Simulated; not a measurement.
# How the conductance of Fe/GaP/Pt changes with thickness, part 6 of 7

Aim: the conductance of Fe/GaP/Pt junctions as the barrier thickens. The lower electrode is Fe bcc(001) sqrt2 x sqrt2, the upper one Pt fcc(001) sqrt2 x sqrt2; the barrier is GaP zinc blende(001) (Ga and Ga faces). In the first transport cell, after relaxation, the nearest pair of electrode and barrier is Fe–Ga at 2.50 Å, at a slant, at the lower face and Pt–Ga at 2.49 Å, at a slant, at the upper one. All share a net of side 4.002 Å, which strains the lower electrode by +0.0 %, the upper one by +0.8 % and the barrier by +2.7 %, against typed lattice constants near PBE's. The first steps treat the bulk electrodes alone.

PBE DFT, plane waves, PAW files (the session's first sound run).

So far, conductance of the lead as this run defines it (G₀): step 6 (conductance on a fine mesh, atomic planes in the barrier 5 …) 2.91.

## 9. Conductance on a fine mesh, atomic planes in the barrier 11, gap between the electrodes 17.63 Å

Level of this step: PBE DFT, plane waves, PAW files; ballistic transmission by layer matching between semi-infinite leads.

System of this step: Fe/GaP/Pt. The cell holds 59 atoms: 26 Fe, 6 Ga, 5 P and 22 Pt. Its edges and angles: a = 4.002 Å, b = 4.002 Å, c = 68.338 Å, α = 90.0°, β = 90.0°, γ = 90.0°. Regions: left electrode, 26 atoms (26 Fe); barrier, 11 atoms (6 Ga and 5 P); right electrode, 22 atoms (22 Pt). Vacuum lies along c.

Barrier layers are added or taken out in the middle, and the relaxed faces stay.

The input, input.yaml:

```yaml
crystal:
  lattice:
    - [4.002, 0.0, 0.0]
    - [0.0, 4.002, 0.0]
    - [0.0, 0.0, 68.3380045766]
  atoms:
    - { symbol: Fe, position: [0.0072365, 0.99317917, 0.1024320222], spin: 2.4 }
    - { symbol: Fe, position: [0.5072365, 0.49317917, 0.1024320222], spin: 2.4 }
    - { symbol: Fe, position: [0.5072365, 0.99317917, 0.1231756657], spin: 2.4 }
    - { symbol: Fe, position: [0.0072365, 0.49317917, 0.1231756657], spin: 2.4 }
    - { symbol: Fe, position: [0.0072365, 0.99317917, 0.1439193091], spin: 2.4 }
    - { symbol: Fe, position: [0.5072365, 0.49317917, 0.1439193091], spin: 2.4 }
    - { symbol: Fe, position: [0.5072365, 0.99317917, 0.1646629526], spin: 2.4 }
    - { symbol: Fe, position: [0.0072365, 0.49317917, 0.1646629526], spin: 2.4 }
    - { symbol: Fe, position: [0.0072365, 0.99317917, 0.1854065961], spin: 2.4 }
    - { symbol: Fe, position: [0.5072365, 0.49317917, 0.1854065961], spin: 2.4 }
    - { symbol: Fe, position: [0.5072365, 0.99317917, 0.2061502396], spin: 2.4 }
    - { symbol: Fe, position: [0.0072365, 0.49317917, 0.2061502396], spin: 2.4 }
    - { symbol: Fe, position: [0.0072365, 0.99317917, 0.2268938831], spin: 2.4 }
    - { symbol: Fe, position: [0.5072365, 0.49317917, 0.2268938831], spin: 2.4 }
    - { symbol: Fe, position: [0.5072365, 0.99317917, 0.2476375266], spin: 2.4 }
    - { symbol: Fe, position: [0.0072365, 0.49317917, 0.2476375266], spin: 2.4 }
    - { symbol: Fe, position: [0.0072365, 0.99317917, 0.26838117], spin: 2.4 }
    - { symbol: Fe, position: [0.5072365, 0.49317917, 0.26838117], spin: 2.4 }
    - { symbol: Fe, position: [0.5072365, 0.99317917, 0.2891248135], spin: 2.4 }
    - { symbol: Fe, position: [0.0072365, 0.49317917, 0.2891248135], spin: 2.4 }
    - { symbol: Fe, position: [0.0072365, 0.99317917, 0.309868457], spin: 2.4 }
    - { symbol: Fe, position: [0.5072365, 0.49317917, 0.309868457], spin: 2.4 }
    - { symbol: Fe, position: [0.5072365, 0.99317917, 0.3306121005], spin: 2.4 }
    - { symbol: Fe, position: [0.0072365, 0.49317917, 0.3306121005], spin: 2.4 }
    - { symbol: Fe, position: [0.03056286, 0.0238743, 0.3518635588], spin: 2.4 }
    - { symbol: Fe, position: [0.46943714, 0.4761257, 0.3518635588], spin: 2.4 }
    - { symbol: Ga, position: [0.25, 0.75, 0.3821396067] }
    - { symbol: P, position: [0.75, 0.75, 0.4022035935] }
    - { symbol: Ga, position: [0.75, 0.25, 0.422109129] }
    - { symbol: P, position: [0.25, 0.25, 0.4416654489] }
    - { symbol: Ga, position: [0.25, 0.75, 0.4613695666] }
    - { symbol: P, position: [0.75, 0.75, 0.4809258864] }
    - { symbol: Ga, position: [0.75, 0.25, 0.5006300041] }
    - { symbol: P, position: [0.25, 0.25, 0.5201863239] }
    - { symbol: Ga, position: [0.25, 0.75, 0.5398904416] }
    - { symbol: P, position: [0.75, 0.75, 0.5597072932] }
    - { symbol: Ga, position: [0.75, 0.25, 0.5801882571] }
    - { symbol: Pt, position: [0.00823455, 0.99800351, 0.609802746] }
    - { symbol: Pt, position: [0.49176545, 0.50199649, 0.609802746] }
    - { symbol: Pt, position: [0.5, 0.0, 0.6387752185] }
    - { symbol: Pt, position: [0.0, 0.5, 0.6387752185] }
    - { symbol: Pt, position: [0.0, 0.0, 0.6675299695] }
    - { symbol: Pt, position: [0.5, 0.5, 0.6675299695] }
    - { symbol: Pt, position: [0.5, 0.0, 0.6962847206] }
    - { symbol: Pt, position: [0.0, 0.5, 0.6962847206] }
    - { symbol: Pt, position: [0.0, 0.0, 0.7250394716] }
    - { symbol: Pt, position: [0.5, 0.5, 0.7250394716] }
    - { symbol: Pt, position: [0.5, 0.0, 0.7537942226] }
    - { symbol: Pt, position: [0.0, 0.5, 0.7537942226] }
    - { symbol: Pt, position: [0.0, 0.0, 0.7825489737] }
    - { symbol: Pt, position: [0.5, 0.5, 0.7825489737] }
    - { symbol: Pt, position: [0.5, 0.0, 0.8113037247] }
    - { symbol: Pt, position: [0.0, 0.5, 0.8113037247] }
    - { symbol: Pt, position: [0.0, 0.0, 0.8400584758] }
    - { symbol: Pt, position: [0.5, 0.5, 0.8400584758] }
    - { symbol: Pt, position: [0.5, 0.0, 0.8688132268] }
    - { symbol: Pt, position: [0.0, 0.5, 0.8688132268] }
    - { symbol: Pt, position: [0.0, 0.0, 0.8975679778] }
    - { symbol: Pt, position: [0.5, 0.5, 0.8975679778] }
magnetization:
  spin_polarized: true
kpoints:
  mp_grid: { grid: [8, 8, 1] }
scf:
  occupations: { method: fermi_dirac, width: 0.1 }
  max_iter: 150
hamiltonian:
  xc: pbe
output:
  transmission:
    kmesh: [18, 18]
    e_range: [-0.26, 0.27]
    de: 0.0375
    leads: [[10, 12], [47, 49]]
```

Run with:

```sh
dft run input.yaml --threads 8 --pin off --max-ram 40960MiB --backend cuda --events-out ev --progress --plain --runs-dir out --max-vram 78GiB
```

Numbers of over 12 decimals in the logs are rounded to 6 here.

What it wrote:

```text
[...]
Crystal: 59 atoms, lattice volume = 1094.502 Å³
Basis set: ecut = 420 eV, 21357 PW (Γ)
Bands: 587, of which v1, the nominal top of the filled ones, is band 458 counted from 1 (457 counted from 0)
Symmetry: 1 space group operations
[...]
k-points: 34 of 64 (time reversal used)
[...]
Starting moments: Σ|m| = 62.4 μB on 26 of 59 sites
[...]
filled         : 4.4 meV over the level at which it is neutral
    channels       : 4.129630e0 up, 1.734568e0 down
[...]
slowest decay  : 0.0386 /Å at (0.5000, 0.3333)
[...]
filled         : 8.7 meV over the level at which it is neutral
    channels       : 4.391975e0 up, 4.391975e0 down
[...]
slowest decay  : 0.0383 /Å at (0.3333, 0.5000)
  junction   : crystal 0 to crystal 1, 16.21 to 51.23 Å
    transmission   : 1.099419e-2 up, 8.685901e-3 down
[...]
resistance     : 2.0298e-1 Ω µm² beyond half of each lead's own
[key lines of the parts left out:]
SCF converged after 21 iterations
```

Run time: 9.5 min. Hardware: 1 × NVIDIA GB200 with 8 threads of Arm Neoverse V2, shared host; peak memory 3 GiB.

Each spin. Transmission, zone mean against energy, zero at the Fermi level:

| energy (eV) | transmission, up | transmission, down |
| --- | --- | --- |
| -0.260 | 0.0150 | 0.0136 |
| -0.223 | 0.0142 | 0.0105 |
| -0.185 | 0.0131 | 0.0161 |
| -0.147 | 0.0129 | 0.0147 |
| -0.110 | 0.0120 | 0.0105 |
| -0.072 | 0.0116 | 0.0126 |
| -0.035 | 0.0112 | 0.0101 |
| 0.003 | 0.0110 | 0.00869 |
| 0.040 | 0.0105 | 0.00679 |
| 0.077 | 0.0105 | 0.00568 |
| 0.115 | 0.0101 | 0.00487 |
| 0.152 | 0.0110 | 0.00475 |
| 0.190 | 0.0103 | 0.00466 |
| 0.228 | 0.0116 | 0.00425 |
| 0.265 | 0.0118 | 0.00415 |

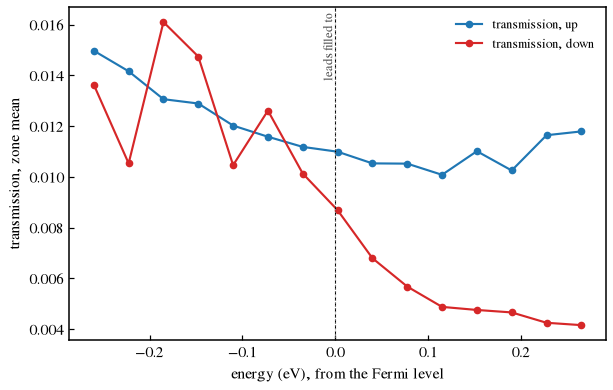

Transmission, zone mean against energy.

G = 4.9e12 S/m² (1/G = 0.204 Ω µm²), 0.40 times the step before of this kind. The largest error estimate is 20 %, from the mesh across the current. In the worse lead the potential repeats within 5.9 meV, which the program lets pass, though it still puts 7 % of error on the junction's conductance through them.

## 10. Side by side

Times are for 1 × NVIDIA GB200 with 8 threads of Arm Neoverse V2, shared host. Results by setting:

| no. | gap between the electrodes (Å) | junction conductance (S/m²) | resistance-area product beyond the leads (Ω um²) | time | memory (GiB) |
| --- | --- | --- | --- | --- | --- |
| 1 | 9.58 | 8.18e13 | 0.01160 | 8.4 min | 2.9 |
| 2 | 12.26 | 3.05e13 | 0.03217 | 8.6 min | 2.8 |
| 3 | 14.94 | 1.24e13 | 0.07991 | 9.1 min | 3.0 |
| 4 | 17.63 | 4.91e12 | 0.2030 | 9.5 min | 3.0 |

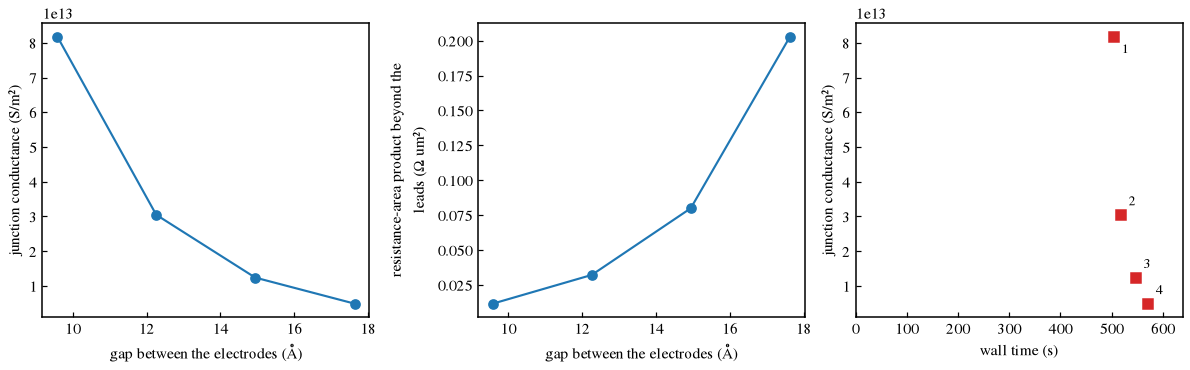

The series as plots; the last panel sets the first result against cost, with the runs numbered as in the table.

The runs together, line t_junction_0_up. Table of t_junction_0_up by energy, zero at the Fermi level:

| energy (eV) | 9.58 | 12.26 | 14.94 | 17.63 |
| --- | --- | --- | --- | --- |
| -0.260 | 0.218 | 0.0838 | 0.0356 | 0.0150 |
| -0.223 | 0.219 | 0.0815 | 0.0338 | 0.0142 |
| -0.185 | 0.208 | 0.0795 | 0.0315 | 0.0131 |
| -0.147 | 0.213 | 0.0842 | 0.033 | 0.0129 |
| -0.110 | 0.197 | 0.0726 | 0.0296 | 0.0120 |
| -0.072 | 0.202 | 0.0718 | 0.0284 | 0.0116 |
| -0.035 | 0.197 | 0.0690 | 0.0277 | 0.0112 |
| 0.003 | 0.196 | 0.0683 | 0.0277 | 0.0110 |
| 0.040 | 0.189 | 0.0666 | 0.0266 | 0.0105 |
| 0.077 | 0.191 | 0.0667 | 0.0266 | 0.0105 |
| 0.115 | 0.195 | 0.0668 | 0.0261 | 0.0101 |
| 0.152 | 0.206 | 0.0712 | 0.0283 | 0.0110 |
| 0.190 | 0.201 | 0.0691 | 0.0267 | 0.0103 |
| 0.228 | 0.199 | 0.0735 | 0.0292 | 0.0116 |
| 0.265 | 0.218 | 0.0787 | 0.0298 | 0.0118 |

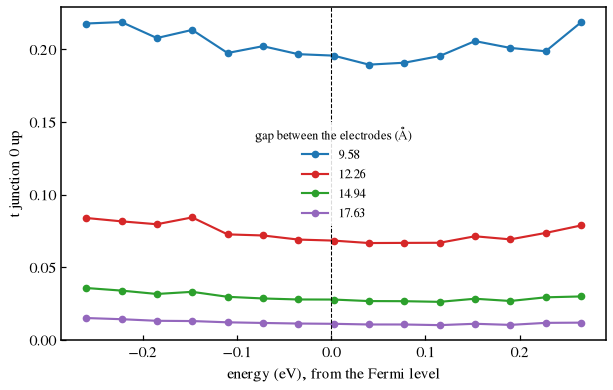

t_junction_0_up against energy.

## 11. Decay with thickness

This step: Fit of the logarithm of the conductance against the barrier's thickness, from PBE DFT, plane waves, PAW files.

No new run: the logarithm is fitted against the thickness.

Numbers from this step:

```yaml
decay_constant_of_the_conductance: 0.35 Å⁻¹
r_m_s_misfit_of_ln_g: 0.02
```

From the end points alone, β = ln(8.18e+13 / 4.91e+12) / 8.05 Å = 2.81 / 8.05 Å = 0.35 Å⁻¹. One end point carries an error estimate of 51 %; a factor of 1.5 on it would move β by 0.05 Å⁻¹.

[end of part 6 of 7]

[Logs are printed without paths, hosts, clocks, repeated set-up lines and the standing remarks that a program may print on its own settings, such as how far it seeks lower states.]

[Hosts, paths, dates, database ids (printed as entryN), source tags and the programs' standing remarks are cut or masked in the printed files.]
